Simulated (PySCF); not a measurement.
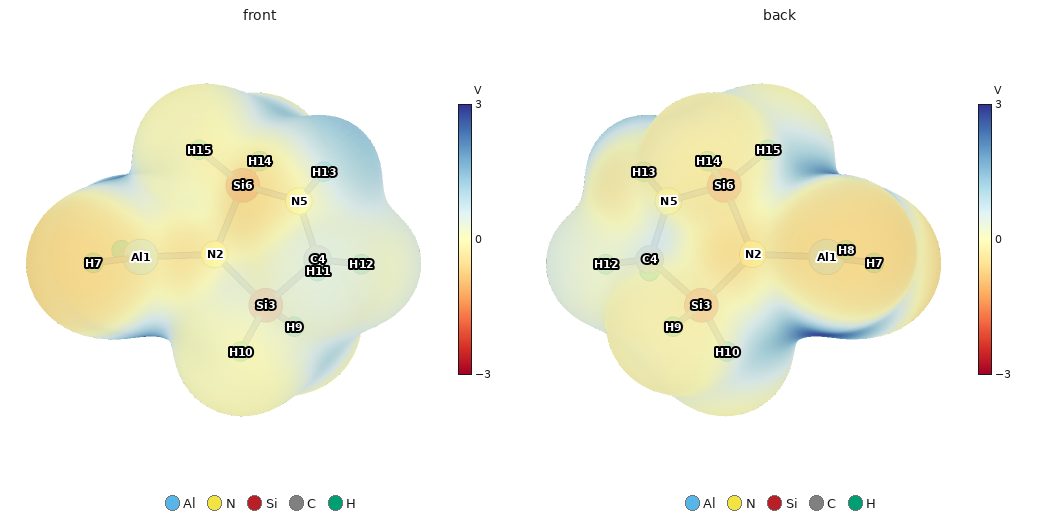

Figure 1: CH₉AlN₂Si₂ (SMILES [AlH2][N]1[SiH2]CN[SiH2]1). The electrostatic potential painted on the density surface at 0.001 e/bohr³, seen from the front and from behind; red is negative and blue positive.

Geometry: GFN2-xTB.

Level of theory: B3LYP/def2-SVPD, SCF density, gas phase in PySCF 2.14.0.

```xyz
15

Al    2.5204    0.3716    0.7485
N     0.8354    0.3120    0.1299
Si   -0.5407    1.3728    0.2312
C    -1.9529    0.1175   -0.0581
N    -1.3197   -1.1243   -0.4530
Si    0.3700   -1.1992   -0.6577
H     2.8630   -0.0218    2.2033
H     3.6941    0.7487   -0.1835
H    -0.5214    2.3685   -0.8497
H    -0.6057    2.0085    1.5506
H    -2.5546   -0.0423    0.8435
H    -2.6420    0.4589   -0.8385
H    -1.9505   -1.8691   -0.6961
H     0.8064   -1.1790   -2.0623
H     0.9938   -2.3148    0.0697
```

Which sites attract a positive test charge, and which a negative one?

A positive charge is drawn to the negative regions and a negative charge to the positive ones. The most negative region (about −0.6 V) lies over H7 and H8, the most positive (about +2.6 V) over Al1.

Timing: the TDDFT B3LYP/def2-SVPD run behind this (15 atoms in its input) took 66 s of wall time on one thread of Arm Neoverse N1, with a peak memory of 0.81 GiB. The host was shared with other jobs.
